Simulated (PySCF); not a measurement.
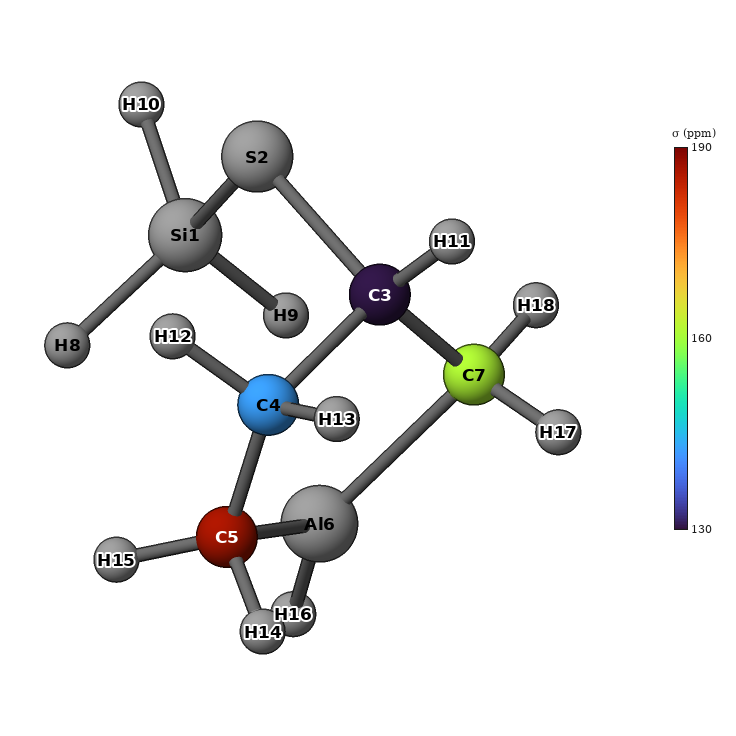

Atoms are coloured by their isotropic NMR shieldings (C only, the others grey). Geometry: a frame of a GFN2-xTB molecular-dynamics simulation, not a minimum. Level of theory: GIAO PBE0/pcSseg-1 NMR shielding, non-relativistic, gas phase (PySCF 2.14.0).

> Which C atom is the most shielded (lowest chemical shift)?

C5 (186.2 ppm).

> Which C atom is the least shielded (highest chemical shift)?

C3 (130.7 ppm).

> How wide is the range of C shifts?

55.5 ppm.

List the isotropic NMR shieldings of the C atoms.

```tsv
atom	σ (ppm)
C3	130.7
C4	142.6
C5	186.2
C7	161.4
```

The PBE0/pcSseg-1 NMR shielding run behind this (18 atoms in its input) took 89 s (wall time) on one thread (processor not recorded).
